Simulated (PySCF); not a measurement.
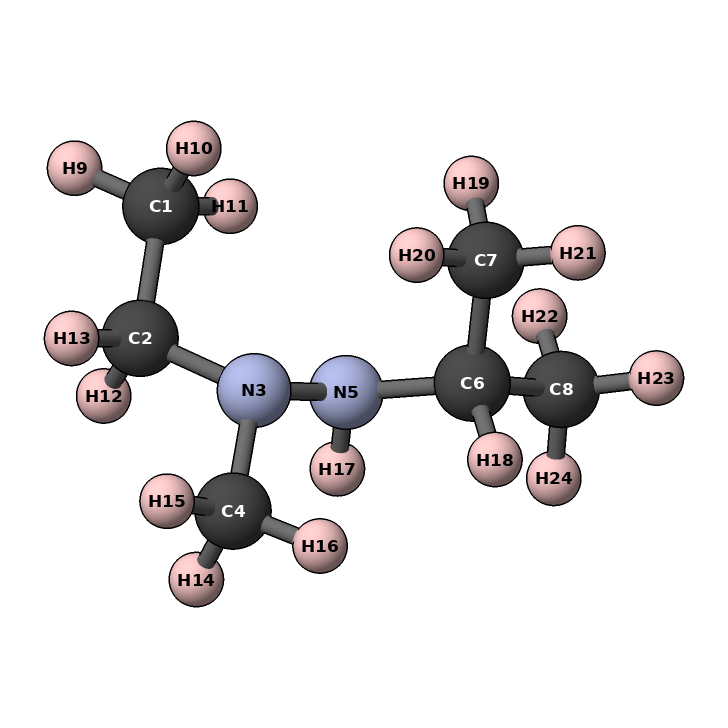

Computed geometry: GFN2-xTB optimisation. No frequency run is at hand to confirm it as a minimum. Method: GIAO PBE0/pcSseg-1 NMR shielding, non-relativistic, gas phase (PySCF 2.14.0). Principal shieldings σ11 ≤ σ22 ≤ σ33, span Ω = σ33 − σ11, skew κ = 3(σiso − σ22)/Ω.

### Which N atom has the most anisotropic shielding?

N5, with a span of 107 ppm.

Give the shielding tensors of the N atoms.

```json
{"atom": "N3", "σ11": "134.1", "σ22": "157.3", "σ33": "222.2", "σiso": "171.2", "Ω": "88.1", "κ": "0.47"}
{"atom": "N5", "σ11": "83.9", "σ22": "131.7", "σ33": "190.6", "σiso": "135.4", "Ω": "106.7", "κ": "0.10"}
```

Shieldings and span in ppm.

Time and hardware: the PBE0/pcSseg-1 NMR shielding run behind this (24 atoms in its input) needed 39 s of wall time on one thread of Arm Neoverse V2, with a peak memory of 1 GiB. The host was shared with other jobs, which can slow a run.
